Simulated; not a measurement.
## InH3O3: molecular dynamics (part 1 of 2)

- system: InH3O3
- method: RKS PBE0/def2-SVP

It belongs to a series of runs on one base structure; here: dynamics from the start. Figures and captions count atoms from 1; the log counts them from 0 in places.

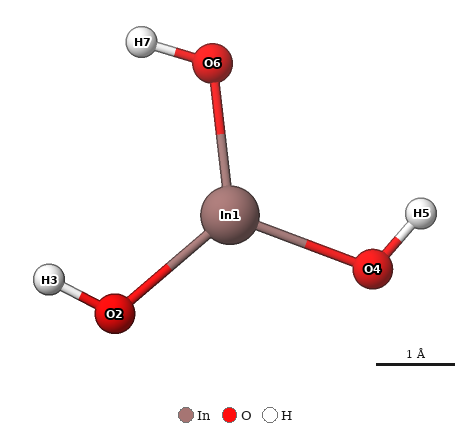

*The structure as given in the input (ball-and-stick view, seen on its broad side; atoms are numbered from 1 in the order of the input). Sticks mark near contacts.*

Bond lengths as drawn: H–O 0.96 Å and In–O 1.98 to 2.00 Å.

### The input
```yaml
crystal:
  periodic: [false, false, false]
  atoms:
    - { symbol: In, position_ang: [0.073443, -0.28164, 0.113323] }
    - { symbol: O, position_ang: [-0.095028, -0.045983, 2.08127] }
    - { symbol: H, position_ang: [-1.015866, -0.033481, 2.366214] }
    - { symbol: O, position_ang: [1.885576, -0.321293, -0.690634] }
    - { symbol: H, position_ang: [1.824886, -0.425521, -1.647881] }
    - { symbol: O, position_ang: [-1.469582, -0.490838, -1.140063] }
    - { symbol: H, position_ang: [-2.322729, -0.481245, -0.69153] }
basis:
  gaussian: { orbitals: def2-SVP }
hamiltonian:
  xc: pbe0
md:
  timestep: 0.5
  n_steps: 100
  ensemble: nvt_nose_hoover
  temperature: 2000.0
  initial_velocities: maxwell_boltzmann
  seed: 622844
  nose_hoover: { tau: 300.0, chain_length: 1 }
```

Hardware: 1 thread of Arm Neoverse V2, 24 GiB of memory available, shared host.

Command:
```bash
dft run input.yaml --threads 1 --pin off --max-ram 2048MiB --backend cpu --events-out ev --progress --plain --runs-dir out
```

### Output
```
Engine: dft, aarch64-unknown-linux-gnu
Functional definition: PBE0
  parameter a = 0.25
  parameter kappa = 0.804
  parameter beta = 0.06672455060314922
  exchange = (1 - a)*pbe_x(kappa = kappa, mu = beta*pi^2/3) + a*exact_x
  correlation = pbe_c(beta = beta)
952 factors; integrals over basis functions are off by at most 2.4e-4 eV
mean field evaluation 1: about -11339.0845 eV, gradient 8.6e1 eV
mean field evaluation 2: about -11303.1449 eV, gradient 1.6e2 eV
mean field evaluation 4: about -11352.6372 eV, gradient 1.1e1 eV
mean field evaluation 8: about -11352.8499 eV, gradient 2.1e-1 eV
mean field -11352.85000737 eV, -417.2095425327 hartree, gradient 1.7e-5 eV, S^2 0.000000; 0 other end points of the search recorded, 0 dependent functions left out
the calculation of the forces begins
reference -11352.85004298 eV, -417.2095438413 hartree; 24, 24 occupied and 59, 59 virtual orbitals, 952 factors
md step     0: t =     0.00 fs  T =  2000.0 K  F+E_penalty+E_count = -11352.85000737 eV  E_kin = 1.292600 eV  conserved = -11351.55740738 eV  (25 SCF iters)
these checks for a lower state are left out or cut short: starts, cluster_reference, orbital_swaps, neighbouring_geometries, increment
952 factors; integrals over basis functions are off by at most 2.3e-4 eV
mean field evaluation 16: about -11352.8191 eV, gradient 2.6e0 eV
mean field -11352.83549544 eV, -417.2090092290 hartree, gradient 2.4e-5 eV, S^2 0.000000; 0 other end points of the search recorded, 0 dependent functions left out
the calculation of the forces begins
reference -11352.83553103 eV, -417.2090105371 hartree; 24, 24 occupied and 59, 59 virtual orbitals, 952 factors
md step     1: t =     0.50 fs  T =  1978.6 K  F+E_penalty+E_count = -11352.83549544 eV  E_kin = 1.278789 eV  conserved = -11351.55670689 eV  (26 SCF iters)
[... from here on the SCF iterations and repeated set-up lines of each step are left out, up to the last step ...]
md step     2: t =     1.00 fs  T =  1927.8 K  F+E_penalty+E_count = -11352.80124506 eV  E_kin = 1.245964 eV  conserved = -11351.55528142 eV  (26 SCF iters)
md step     3: t =     1.50 fs  T =  1878.1 K  F+E_penalty+E_count = -11352.76783526 eV  E_kin = 1.213799 eV  conserved = -11351.55403636 eV  (26 SCF iters)
md step     4: t =     2.00 fs  T =  1855.5 K  F+E_penalty+E_count = -11352.75314354 eV  E_kin = 1.199213 eV  conserved = -11351.55393189 eV  (24 SCF iters)
md step     5: t =     2.50 fs  T =  1862.4 K  F+E_penalty+E_count = -11352.75869650 eV  E_kin = 1.203659 eV  conserved = -11351.55504018 eV  (25 SCF iters)
md step     6: t =     3.00 fs  T =  1875.6 K  F+E_penalty+E_count = -11352.76865044 eV  E_kin = 1.212189 eV  conserved = -11351.55646545 eV  (25 SCF iters)
md step     7: t =     3.50 fs  T =  1864.8 K  F+E_penalty+E_count = -11352.76247768 eV  E_kin = 1.205243 eV  conserved = -11351.55724072 eV  (26 SCF iters)
md step     8: t =     4.00 fs  T =  1813.4 K  F+E_penalty+E_count = -11352.72907808 eV  E_kin = 1.172031 eV  conserved = -11351.55705599 eV  (26 SCF iters)
md step     9: t =     4.50 fs  T =  1726.1 K  F+E_penalty+E_count = -11352.67175574 eV  E_kin = 1.115559 eV  conserved = -11351.55620881 eV  (26 SCF iters)
md step    10: t =     5.00 fs  T =  1623.0 K  F+E_penalty+E_count = -11352.60410475 eV  E_kin = 1.048931 eV  conserved = -11351.55518922 eV  (26 SCF iters)
md step    11: t =     5.50 fs  T =  1529.0 K  F+E_penalty+E_count = -11352.54256272 eV  E_kin = 0.988193 eV  conserved = -11351.55438959 eV  (26 SCF iters)
md step    12: t =     6.00 fs  T =  1463.9 K  F+E_penalty+E_count = -11352.50012767 eV  E_kin = 0.946124 eV  conserved = -11351.55402924 eV  (26 SCF iters)
md step    13: t =     6.50 fs  T =  1436.7 K  F+E_penalty+E_count = -11352.48266803 eV  E_kin = 0.928515 eV  conserved = -11351.55418491 eV  (26 SCF iters)
md step    14: t =     7.00 fs  T =  1443.3 K  F+E_penalty+E_count = -11352.48758784 eV  E_kin = 0.932809 eV  conserved = -11351.55481938 eV  (26 SCF iters)
md step    15: t =     7.50 fs  T =  1468.0 K  F+E_penalty+E_count = -11352.50449262 eV  E_kin = 0.948776 eV  conserved = -11351.55576664 eV  (26 SCF iters)
md step    16: t =     8.00 fs  T =  1487.5 K  F+E_penalty+E_count = -11352.51803318 eV  E_kin = 0.961401 eV  conserved = -11351.55669394 eV  (26 SCF iters)
md step    17: t =     8.50 fs  T =  1479.6 K  F+E_penalty+E_count = -11352.51334536 eV  E_kin = 0.956297 eV  conserved = -11351.55712204 eV  (26 SCF iters)
md step    18: t =     9.00 fs  T =  1434.2 K  F+E_penalty+E_count = -11352.48348895 eV  E_kin = 0.926944 eV  conserved = -11351.55663274 eV  (26 SCF iters)
md step    19: t =     9.50 fs  T =  1362.1 K  F+E_penalty+E_count = -11352.43549904 eV  E_kin = 0.880317 eV  conserved = -11351.55528483 eV  (26 SCF iters)
md step    20: t =    10.00 fs  T =  1292.4 K  F+E_penalty+E_count = -11352.38904229 eV  E_kin = 0.835285 eV  conserved = -11351.55387498 eV  (26 SCF iters)
md step    21: t =    10.50 fs  T =  1255.1 K  F+E_penalty+E_count = -11352.36452808 eV  E_kin = 0.811193 eV  conserved = -11351.55346991 eV  (26 SCF iters)
md step    22: t =    11.00 fs  T =  1258.8 K  F+E_penalty+E_count = -11352.36783108 eV  E_kin = 0.813583 eV  conserved = -11351.55440056 eV  (26 SCF iters)
md step    23: t =    11.50 fs  T =  1284.0 K  F+E_penalty+E_count = -11352.38560420 eV  E_kin = 0.829865 eV  conserved = -11351.55591105 eV  (26 SCF iters)
md step    24: t =    12.00 fs  T =  1298.5 K  F+E_penalty+E_count = -11352.39595215 eV  E_kin = 0.839204 eV  conserved = -11351.55694203 eV  (24 SCF iters)
md step    25: t =    12.50 fs  T =  1279.6 K  F+E_penalty+E_count = -11352.38379393 eV  E_kin = 0.827002 eV  conserved = -11351.55700957 eV  (25 SCF iters)
md step    26: t =    13.00 fs  T =  1225.9 K  F+E_penalty+E_count = -11352.34838741 eV  E_kin = 0.792318 eV  conserved = -11351.55631162 eV  (26 SCF iters)
md step    27: t =    13.50 fs  T =  1153.9 K  F+E_penalty+E_count = -11352.30081585 eV  E_kin = 0.745752 eV  conserved = -11351.55533046 eV  (25 SCF iters)
md step    28: t =    14.00 fs  T =  1087.1 K  F+E_penalty+E_count = -11352.25678840 eV  E_kin = 0.702590 eV  conserved = -11351.55448966 eV  (25 SCF iters)
md step    29: t =    14.50 fs  T =  1046.3 K  F+E_penalty+E_count = -11352.22993432 eV  E_kin = 0.676211 eV  conserved = -11351.55404104 eV  (25 SCF iters)
md step    30: t =    15.00 fs  T =  1042.7 K  F+E_penalty+E_count = -11352.22760692 eV  E_kin = 0.673866 eV  conserved = -11351.55408509 eV  (25 SCF iters)
md step    31: t =    15.50 fs  T =  1075.2 K  F+E_penalty+E_count = -11352.24912341 eV  E_kin = 0.694886 eV  conserved = -11351.55461062 eV  (26 SCF iters)
md step    32: t =    16.00 fs  T =  1130.8 K  F+E_penalty+E_count = -11352.28594633 eV  E_kin = 0.730853 eV  conserved = -11351.55549834 eV  (26 SCF iters)
md step    33: t =    16.50 fs  T =  1187.8 K  F+E_penalty+E_count = -11352.32374869 eV  E_kin = 0.767700 eV  conserved = -11351.55648914 eV  (26 SCF iters)
md step    34: t =    17.00 fs  T =  1222.4 K  F+E_penalty+E_count = -11352.34672737 eV  E_kin = 0.790034 eV  conserved = -11351.55717293 eV  (24 SCF iters)
md step    35: t =    17.50 fs  T =  1218.5 K  F+E_penalty+E_count = -11352.34410608 eV  E_kin = 0.787523 eV  conserved = -11351.55710321 eV  (25 SCF iters)
md step    36: t =    18.00 fs  T =  1177.9 K  F+E_penalty+E_count = -11352.31681821 eV  E_kin = 0.761265 eV  conserved = -11351.55611471 eV  (26 SCF iters)
md step    37: t =    18.50 fs  T =  1122.5 K  F+E_penalty+E_count = -11352.27956998 eV  E_kin = 0.725501 eV  conserved = -11351.55467299 eV  (26 SCF iters)
md step    38: t =    19.00 fs  T =  1083.8 K  F+E_penalty+E_count = -11352.25357125 eV  E_kin = 0.700459 eV  conserved = -11351.55375761 eV  (26 SCF iters)
md step    39: t =    19.50 fs  T =  1081.3 K  F+E_penalty+E_count = -11352.25220290 eV  E_kin = 0.698827 eV  conserved = -11351.55406471 eV  (25 SCF iters)
md step    40: t =    20.00 fs  T =  1108.6 K  F+E_penalty+E_count = -11352.27103266 eV  E_kin = 0.716456 eV  conserved = -11351.55531031 eV  (26 SCF iters)
md step    41: t =    20.50 fs  T =  1138.8 K  F+E_penalty+E_count = -11352.29178018 eV  E_kin = 0.736027 eV  conserved = -11351.55653488 eV  (32 SCF iters)
md step    42: t =    21.00 fs  T =  1144.9 K  F+E_penalty+E_count = -11352.29611269 eV  E_kin = 0.739947 eV  conserved = -11351.55699823 eV  (32 SCF iters)
md step    43: t =    21.50 fs  T =  1115.7 K  F+E_penalty+E_count = -11352.27678684 eV  E_kin = 0.721053 eV  conserved = -11351.55661819 eV  (32 SCF iters)
md step    44: t =    22.00 fs  T =  1059.2 K  F+E_penalty+E_count = -11352.23939627 eV  E_kin = 0.684573 eV  conserved = -11351.55575898 eV  (31 SCF iters)
md step    45: t =    22.50 fs  T =   995.4 K  F+E_penalty+E_count = -11352.19719918 eV  E_kin = 0.643327 eV  conserved = -11351.55485828 eV  (32 SCF iters)
md step    46: t =    23.00 fs  T =   945.7 K  F+E_penalty+E_count = -11352.16439115 eV  E_kin = 0.611200 eV  conserved = -11351.55422719 eV  (32 SCF iters)
md step    47: t =    23.50 fs  T =   925.4 K  F+E_penalty+E_count = -11352.15105249 eV  E_kin = 0.598114 eV  conserved = -11351.55402362 eV  (33 SCF iters)
md step    48: t =    24.00 fs  T =   939.7 K  F+E_penalty+E_count = -11352.16045620 eV  E_kin = 0.607305 eV  conserved = -11351.55428733 eV  (33 SCF iters)
md step    49: t =    24.50 fs  T =   981.9 K  F+E_penalty+E_count = -11352.18836904 eV  E_kin = 0.634601 eV  conserved = -11351.55495960 eV  (33 SCF iters)
md step    50: t =    25.00 fs  T =  1035.9 K  F+E_penalty+E_count = -11352.22409032 eV  E_kin = 0.669475 eV  conserved = -11351.55586565 eV  (32 SCF iters)
md step    51: t =    25.50 fs  T =  1080.1 K  F+E_penalty+E_count = -11352.25344285 eV  E_kin = 0.698073 eV  conserved = -11351.55668425 eV  (32 SCF iters)
md step    52: t =    26.00 fs  T =  1096.1 K  F+E_penalty+E_count = -11352.26399883 eV  E_kin = 0.708396 eV  conserved = -11351.55698379 eV  (32 SCF iters)
md step    53: t =    26.50 fs  T =  1078.0 K  F+E_penalty+E_count = -11352.25170515 eV  E_kin = 0.696725 eV  conserved = -11351.55643043 eV  (32 SCF iters)
md step    54: t =    27.00 fs  T =  1039.6 K  F+E_penalty+E_count = -11352.22555674 eV  E_kin = 0.671925 eV  conserved = -11351.55515161 eV  (32 SCF iters)
md step    55: t =    27.50 fs  T =  1010.0 K  F+E_penalty+E_count = -11352.20509721 eV  E_kin = 0.652773 eV  conserved = -11351.55391232 eV  (31 SCF iters)
md step    56: t =    28.00 fs  T =  1016.2 K  F+E_penalty+E_count = -11352.20878537 eV  E_kin = 0.656791 eV  conserved = -11351.55365195 eV  (32 SCF iters)
md step    57: t =    28.50 fs  T =  1063.7 K  F+E_penalty+E_count = -11352.24036154 eV  E_kin = 0.687477 eV  conserved = -11351.55461512 eV  (28 SCF iters)
md step    58: t =    29.00 fs  T =  1131.3 K  F+E_penalty+E_count = -11352.28542364 eV  E_kin = 0.731146 eV  conserved = -11351.55608783 eV  (32 SCF iters)
md step    59: t =    29.50 fs  T =  1186.1 K  F+E_penalty+E_count = -11352.32178337 eV  E_kin = 0.766583 eV  conserved = -11351.55709635 eV  (31 SCF iters)
md step    60: t =    30.00 fs  T =  1204.8 K  F+E_penalty+E_count = -11352.33387479 eV  E_kin = 0.778675 eV  conserved = -11351.55718545 eV  (31 SCF iters)
md step    61: t =    30.50 fs  T =  1184.5 K  F+E_penalty+E_count = -11352.31997344 eV  E_kin = 0.765522 eV  conserved = -11351.55652855 eV  (31 SCF iters)
md step    62: t =    31.00 fs  T =  1139.8 K  F+E_penalty+E_count = -11352.29005427 eV  E_kin = 0.736645 eV  conserved = -11351.55557720 eV  (31 SCF iters)
md step    63: t =    31.50 fs  T =  1093.2 K  F+E_penalty+E_count = -11352.25904084 eV  E_kin = 0.706556 eV  conserved = -11351.55474146 eV  (31 SCF iters)
md step    64: t =    32.00 fs  T =  1065.1 K  F+E_penalty+E_count = -11352.24030162 eV  E_kin = 0.688373 eV  conserved = -11351.55427283 eV  (33 SCF iters)
md step    65: t =    32.50 fs  T =  1067.0 K  F+E_penalty+E_count = -11352.24144996 eV  E_kin = 0.689607 eV  conserved = -11351.55427591 eV  (31 SCF iters)
md step    66: t =    33.00 fs  T =  1099.0 K  F+E_penalty+E_count = -11352.26250774 eV  E_kin = 0.710289 eV  conserved = -11351.55474321 eV  (30 SCF iters)
md step    67: t =    33.50 fs  T =  1149.7 K  F+E_penalty+E_count = -11352.29601791 eV  E_kin = 0.743082 eV  conserved = -11351.55555716 eV  (31 SCF iters)
md step    68: t =    34.00 fs  T =  1199.6 K  F+E_penalty+E_count = -11352.32905220 eV  E_kin = 0.775312 eV  conserved = -11351.55646439 eV  (31 SCF iters)
md step    69: t =    34.50 fs  T =  1227.2 K  F+E_penalty+E_count = -11352.34738886 eV  E_kin = 0.793146 eV  conserved = -11351.55707512 eV  (31 SCF iters)
md step    70: t =    35.00 fs  T =  1218.6 K  F+E_penalty+E_count = -11352.34163933 eV  E_kin = 0.787599 eV  conserved = -11351.55698391 eV  (31 SCF iters)
md step    71: t =    35.50 fs  T =  1176.3 K  F+E_penalty+E_count = -11352.31323712 eV  E_kin = 0.760224 eV  conserved = -11351.55606673 eV  (31 SCF iters)
md step    72: t =    36.00 fs  T =  1120.6 K  F+E_penalty+E_count = -11352.27585777 eV  E_kin = 0.724249 eV  conserved = -11351.55476937 eV  (31 SCF iters)
md step    73: t =    36.50 fs  T =  1079.6 K  F+E_penalty+E_count = -11352.24845124 eV  E_kin = 0.697750 eV  conserved = -11351.55396673 eV  (31 SCF iters)
md step    74: t =    37.00 fs  T =  1070.0 K  F+E_penalty+E_count = -11352.24243801 eV  E_kin = 0.691534 eV  conserved = -11351.55427302 eV  (31 SCF iters)
md step    75: t =    37.50 fs  T =  1084.7 K  F+E_penalty+E_count = -11352.25302074 eV  E_kin = 0.701048 eV  conserved = -11351.55544725 eV  (27 SCF iters)
md step    76: t =    38.00 fs  T =  1098.2 K  F+E_penalty+E_count = -11352.26278627 eV  E_kin = 0.709751 eV  conserved = -11351.55661951 eV  (32 SCF iters)
md step    77: t =    38.50 fs  T =  1084.6 K  F+E_penalty+E_count = -11352.25435530 eV  E_kin = 0.700982 eV  conserved = -11351.55706822 eV  (32 SCF iters)
md step    78: t =    39.00 fs  T =  1034.0 K  F+E_penalty+E_count = -11352.22113396 eV  E_kin = 0.668260 eV  conserved = -11351.55667804 eV  (32 SCF iters)
md step    79: t =    39.50 fs  T =   955.4 K  F+E_penalty+E_count = -11352.16935329 eV  E_kin = 0.617467 eV  conserved = -11351.55579524 eV  (32 SCF iters)
md step    80: t =    40.00 fs  T =   869.9 K  F+E_penalty+E_count = -11352.11304729 eV  E_kin = 0.562184 eV  conserved = -11351.55486927 eV  (32 SCF iters)
md step    81: t =    40.50 fs  T =   799.9 K  F+E_penalty+E_count = -11352.06710754 eV  E_kin = 0.516973 eV  conserved = -11351.55423221 eV  (32 SCF iters)
md step    82: t =    41.00 fs  T =   761.3 K  F+E_penalty+E_count = -11352.04191372 eV  E_kin = 0.492045 eV  conserved = -11351.55405210 eV  (32 SCF iters)
md step    83: t =    41.50 fs  T =   758.8 K  F+E_penalty+E_count = -11352.04049302 eV  E_kin = 0.490401 eV  conserved = -11351.55436176 eV  (32 SCF iters)
md step    84: t =    42.00 fs  T =   784.8 K  F+E_penalty+E_count = -11352.05795004 eV  E_kin = 0.507234 eV  conserved = -11351.55507499 eV  (31 SCF iters)
md step    85: t =    42.50 fs  T =   822.3 K  F+E_penalty+E_count = -11352.08295256 eV  E_kin = 0.531437 eV  conserved = -11351.55596967 eV  (31 SCF iters)
md step    86: t =    43.00 fs  T =   849.9 K  F+E_penalty+E_count = -11352.10143032 eV  E_kin = 0.549304 eV  conserved = -11351.55668032 eV  (31 SCF iters)
md step    87: t =    43.50 fs  T =   851.4 K  F+E_penalty+E_count = -11352.10239894 eV  E_kin = 0.550270 eV  conserved = -11351.55678613 eV  (30 SCF iters)
md step    88: t =    44.00 fs  T =   824.7 K  F+E_penalty+E_count = -11352.08429018 eV  E_kin = 0.532980 eV  conserved = -11351.55607113 eV  (32 SCF iters)
md step    89: t =    44.50 fs  T =   785.8 K  F+E_penalty+E_count = -11352.05782346 eV  E_kin = 0.507855 eV  conserved = -11351.55483108 eV  (31 SCF iters)
```

Timing: the PBE0/def2-SVP dynamics run behind this (7 atoms in its input) took 5.7 min (wall time) on one thread of Arm Neoverse V2. The machine was shared with other jobs. The program was a development build.
